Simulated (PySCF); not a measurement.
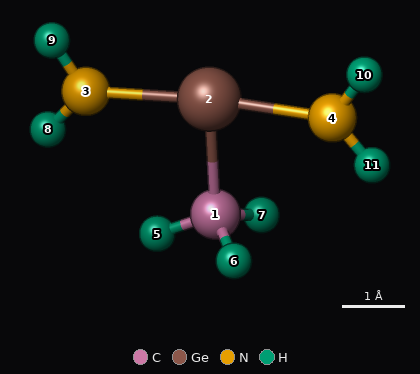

Figure 1. The input geometry (ball-and-stick view, seen at a tilt; atoms are numbered from 1 in the order of the input). Sticks mark near contacts.

## Saddle-point search, with input and output: CH₇GeN₂ (charge −1)

System: CH₇GeN₂, charge −1, SMILES [CH3][Ge-]([NH2])[NH2].
Method: PBE0-D3(BJ)/def2-SVP saddle search from the GFN2-xTB point and Hessian, gas phase (PySCF 2.14.0).

## What the program printed
```
step      E/eV     max force
  0    -60626.07469   0.8841
  1    -60626.17371   0.2514
  2    -60626.17850   0.2011
  3    -60626.18462   0.1915
  4    -60626.18462   0.1675
  5    -60626.18596   0.1659
  6    -60626.18580   0.0667
  7    -60626.18575   0.0858
  8    -60626.18598   0.0527
  9    -60626.18609   0.0638
 10    -60626.18638   0.0225
 11    -60626.18648   0.0376
 12    -60626.18425   0.1662
 13    -60626.18638   0.0236
 14    -60626.18653   0.0216
 15    -60626.18653   0.0182
 16    -60626.18605   0.0959
 17    -60626.18625   0.0747
 18    -60626.18651   0.0171
 19    -60626.18652   0.0136
```

## Trajectory as extended XYZ (Å, eV, eV/Å), 10 of the 20 frames kept, from step=0 to step=19
```
11
Properties=species:S:1:pos:R:3:forces:R:3 step=0 energy=-60626.07469
C    -0.8515   -0.8048    0.0454    0.3660   0.4590  -0.0120
Ge    0.6556    0.6204   -0.0379    0.1380   0.1550  -0.0090
N    -0.8308    2.1101    0.1287    0.4200  -0.7760  -0.0550
N     1.9909   -0.9927   -0.1870   -0.7110   0.4590   0.0720
H    -1.8414   -0.3711    0.1814   -0.3680   0.3120   0.0560
H    -0.6800   -1.5040    0.8660    0.2030  -0.2550   0.3300
H    -0.8731   -1.3964   -0.8722    0.1160  -0.2090  -0.3920
H    -1.8448    2.0926    0.2136   -0.5160  -0.0900   0.0420
H    -0.5724    3.0944    0.1320    0.2750   0.2040  -0.0190
H     2.9944   -0.8485   -0.2688    0.2200   0.2610  -0.0130
H     1.8531   -2.0000   -0.2013   -0.1440  -0.5180   0.0000
11
Properties=species:S:1:pos:R:3:forces:R:3 step=2 energy=-60626.17850
C    -0.8018   -0.7366    0.0449   -0.0110  -0.1790  -0.0910
Ge    0.6863    0.6728   -0.0390    0.1640   0.0050  -0.0160
N    -0.8006    2.0180    0.1354   -0.1820   0.0340   0.0180
N     1.8933   -0.9689   -0.1978   -0.1710  -0.1030   0.0100
H    -1.8229   -0.3192    0.0979    0.0720  -0.0370   0.0040
H    -0.6272   -1.3834    0.9256   -0.0480   0.0270  -0.0470
H    -0.7223   -1.3898   -0.8479   -0.0480   0.0750   0.1270
H    -1.8226    1.9262    0.2175    0.0440   0.0260   0.0010
H    -0.5735    3.0141    0.1551    0.0520   0.0500  -0.0040
H     2.9050   -0.8553   -0.2756    0.0590   0.0500  -0.0010
H     1.6864   -1.9779   -0.2160    0.0680   0.0510  -0.0010
11
Properties=species:S:1:pos:R:3:forces:R:3 step=4 energy=-60626.18462
C    -0.8325   -0.7625    0.0397    0.0710  -0.0390  -0.0440
Ge    0.6572    0.6454   -0.0673    0.1080  -0.0760  -0.0420
N    -0.8082    2.0167    0.1277   -0.0870   0.1400   0.0300
N     1.9051   -0.9748   -0.1875   -0.0990  -0.0210   0.0200
H    -1.8396   -0.3358    0.1510   -0.0760   0.0620   0.0030
H    -0.6390   -1.4406    0.8872    0.0330  -0.0310   0.0660
H    -0.8112   -1.3875   -0.8684    0.0070  -0.0440  -0.0730
H    -1.8334    2.0179    0.2283    0.0390  -0.0570   0.0250
H    -0.5002    2.9926    0.1394    0.0120  -0.0060  -0.0090
H     2.9050   -0.7722   -0.2560    0.0030   0.0230  -0.0080
H     1.7968   -1.9994   -0.1941   -0.0110   0.0490   0.0310
11
Properties=species:S:1:pos:R:3:forces:R:3 step=6 energy=-60626.18580
C    -0.8150   -0.7594    0.0473   -0.0290  -0.0140   0.0040
Ge    0.6790    0.6505   -0.0435   -0.0230   0.0210   0.0350
N    -0.8061    2.0254    0.1215    0.0490  -0.0450  -0.0050
N     1.8913   -0.9737   -0.1815    0.0100   0.0250   0.0030
H    -1.8219   -0.3321    0.1935    0.0390  -0.0210  -0.0080
H    -0.6011   -1.4676    0.8692   -0.0120   0.0350  -0.0360
H    -0.8099   -1.3486   -0.8880   -0.0100  -0.0020   0.0150
H    -1.8297    1.9832    0.1995   -0.0460   0.0080   0.0120
H    -0.5306    3.0101    0.1288    0.0100   0.0300  -0.0120
H     2.8958   -0.7966   -0.2471    0.0120   0.0040  -0.0180
H     1.7482   -1.9911   -0.1997    0.0000  -0.0410   0.0090
11
Properties=species:S:1:pos:R:3:forces:R:3 step=8 energy=-60626.18598
C    -0.8200   -0.7676    0.0468   -0.0340  -0.0130  -0.0360
Ge    0.6724    0.6436   -0.0451   -0.0270   0.0390   0.0230
N    -0.8056    2.0285    0.1333    0.0190  -0.0320   0.0030
N     1.8897   -0.9726   -0.2001    0.0320  -0.0100  -0.0030
H    -1.8342   -0.3363    0.0981    0.0280  -0.0160   0.0000
H    -0.6622   -1.4147    0.9300    0.0040   0.0350  -0.0320
H    -0.7528   -1.4229   -0.8417   -0.0120   0.0200   0.0400
H    -1.8307    2.0054    0.2183    0.0010   0.0030   0.0110
H    -0.5118    3.0087    0.1560   -0.0060  -0.0120  -0.0120
H     2.8912   -0.7792   -0.2685    0.0060   0.0000  -0.0070
H     1.7640   -1.9929   -0.2271   -0.0110  -0.0140   0.0110
11
Properties=species:S:1:pos:R:3:forces:R:3 step=11 energy=-60626.18648
C    -0.8228   -0.7628    0.0430    0.0120  -0.0180   0.0100
Ge    0.6713    0.6478   -0.0418    0.0060  -0.0340  -0.0150
N    -0.8054    2.0230    0.1312    0.0090   0.0230   0.0050
N     1.8939   -0.9747   -0.1904   -0.0150   0.0290   0.0050
H    -1.8341   -0.3325    0.1289    0.0030  -0.0010  -0.0020
H    -0.6436   -1.4291    0.9068   -0.0040   0.0150  -0.0210
H    -0.7788   -1.3979   -0.8601    0.0010   0.0050   0.0070
H    -1.8300    1.9983    0.2161   -0.0120  -0.0070   0.0090
H    -0.5139    3.0036    0.1446   -0.0020   0.0020  -0.0040
H     2.8945   -0.7804   -0.2708    0.0060  -0.0050   0.0030
H     1.7690   -1.9954   -0.2073   -0.0030  -0.0100   0.0010
11
Properties=species:S:1:pos:R:3:forces:R:3 step=13 energy=-60626.18638
C    -0.8187   -0.7629    0.0460   -0.0110   0.0150  -0.0040
Ge    0.6747    0.6470   -0.0365   -0.0050   0.0220   0.0070
N    -0.8057    2.0250    0.1351    0.0040  -0.0220  -0.0040
N     1.8922   -0.9728   -0.1960   -0.0050  -0.0130   0.0000
H    -1.8313   -0.3325    0.1155    0.0060  -0.0030  -0.0020
H    -0.6503   -1.4216    0.9164    0.0040  -0.0070   0.0080
H    -0.7625   -1.4038   -0.8516   -0.0040  -0.0070  -0.0060
H    -1.8302    1.9944    0.2238    0.0000   0.0040  -0.0060
H    -0.5204    3.0075    0.1355    0.0020   0.0100   0.0080
H     2.8956   -0.7883   -0.2617    0.0070   0.0040  -0.0090
H     1.7566   -1.9920   -0.2266    0.0020  -0.0030   0.0080
11
Properties=species:S:1:pos:R:3:forces:R:3 step=15 energy=-60626.18653
C    -0.8197   -0.7627    0.0451    0.0050   0.0140  -0.0040
Ge    0.6737    0.6478   -0.0369    0.0010  -0.0010   0.0010
N    -0.8059    2.0244    0.1315    0.0050  -0.0020   0.0000
N     1.8929   -0.9734   -0.1897   -0.0090   0.0010   0.0010
H    -1.8307   -0.3334    0.1336   -0.0090   0.0050   0.0010
H    -0.6398   -1.4331    0.9039    0.0040  -0.0110   0.0140
H    -0.7763   -1.3920   -0.8613    0.0010  -0.0090  -0.0130
H    -1.8308    1.9958    0.2137   -0.0050   0.0000   0.0030
H    -0.5184    3.0062    0.1399    0.0000   0.0050  -0.0020
H     2.8948   -0.7864   -0.2690    0.0080   0.0020   0.0010
H     1.7603   -1.9932   -0.2107    0.0000  -0.0040  -0.0010
11
Properties=species:S:1:pos:R:3:forces:R:3 step=17 energy=-60626.18625
C    -0.8221   -0.7628    0.0453   -0.0250  -0.0580   0.0030
Ge    0.6727    0.6462   -0.0352    0.0110   0.0020  -0.0020
N    -0.8034    2.0260    0.1369   -0.0180  -0.0130   0.0000
N     1.8925   -0.9751   -0.1994    0.0090   0.0040  -0.0010
H    -1.8372   -0.3321    0.0988    0.0480  -0.0230  -0.0030
H    -0.6622   -1.4109    0.9285   -0.0130   0.0410  -0.0570
H    -0.7553   -1.4185   -0.8438   -0.0090   0.0450   0.0590
H    -1.8283    1.9961    0.2212    0.0060   0.0000  -0.0030
H    -0.5177    3.0084    0.1463    0.0070   0.0020   0.0030
H     2.8943   -0.7813   -0.2707   -0.0160  -0.0070   0.0000
H     1.7667   -1.9960   -0.2279   -0.0020   0.0080   0.0020
11
Properties=species:S:1:pos:R:3:forces:R:3 step=19 energy=-60626.18652
C    -0.8191   -0.7625    0.0452   -0.0020   0.0010  -0.0010
Ge    0.6743    0.6480   -0.0367   -0.0060   0.0010   0.0010
N    -0.8066    2.0242    0.1281    0.0110   0.0080   0.0000
N     1.8932   -0.9734   -0.1834   -0.0040  -0.0040   0.0000
H    -1.8284   -0.3334    0.1571    0.0030  -0.0020   0.0000
H    -0.6262   -1.4497    0.8883   -0.0010   0.0000  -0.0010
H    -0.7910   -1.3744   -0.8743   -0.0010  -0.0010   0.0010
H    -1.8313    1.9953    0.2122   -0.0030   0.0000   0.0010
H    -0.5197    3.0065    0.1310   -0.0040  -0.0040   0.0000
H     2.8951   -0.7875   -0.2653    0.0070   0.0020   0.0000
H     1.7597   -1.9932   -0.2021    0.0000  -0.0020   0.0000
```

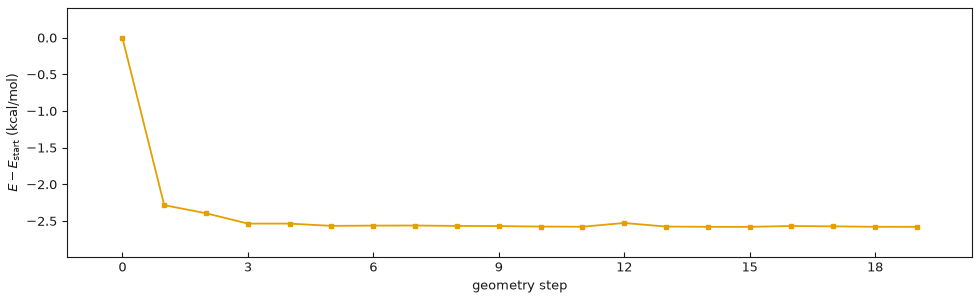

Figure 2. Progress of the saddle-point search, step by step (steps are counted from 0).

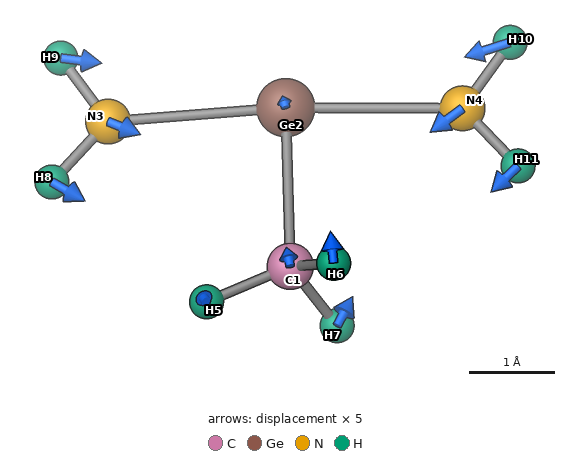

Figure 3. The starting structure with the displacements as blue arrows, magnified 5 times (ball-and-stick view, seen at a tilt). The two geometries are laid on each other by the best rigid fit. After 19 geometry steps the energy has fallen by 2.58 kcal/mol. Largest force component: 0.78 eV/Å at the start, 0.011 eV/Å at the end. The largest move after the best rigid fit is that of H10, 0.12 Å. By element the largest moves are H 0.12 Å, N 0.10 Å, C 0.05 Å, Ge 0.03 Å. Distances before and after: Ge2–N3 2.111 → 2.028 Å, Ge2–N4 2.099 → 2.034 Å, C1–Ge2 2.076 → 2.056 Å, C1–H5 1.089 → 1.102 Å. Among the angles that change: Ge2–N4–H10 121.6° → 116.6°, N3–Ge2–N4 174.7° → 169.9°, Ge2–N3–H9 120.3° → 116.5°. (Atoms are counted from 1 in the order of the input.)

The run was set up as follows.

## The input
```
{"job": {"xc": "PBE0", "basis": "def2-SVP", "kind": "refine"}, "charge": -1, "multiplicity": 1}
C     -0.851535    -0.804758     0.045437
Ge     0.655594     0.620441    -0.037865
N     -0.830782     2.110060     0.128715
N      1.990907    -0.992661    -0.186991
H     -1.841439    -0.371116     0.181363
H     -0.679970    -1.504035     0.866008
H     -0.873144    -1.396391    -0.872204
H     -1.844759     2.092583     0.213642
H     -0.572395     3.094397     0.132043
H      2.994408    -0.848547    -0.268807
H      1.853115    -1.999973    -0.201343
```

The first line tells a small driver script what to run in PySCF; the rest is the geometry in Å.

Command:
```bash
OMP_NUM_THREADS=1 python <driver script> task.json out
```

## Results in brief

- outcome: converged
- total energy: −2227.971279 hartree
- hardware: 1 CPU thread, shared host
- wall time: 1.9 min
- peak memory: 0.54 GiB

Hardware used: one thread of Arm Neoverse V1. The machine was shared with other jobs.
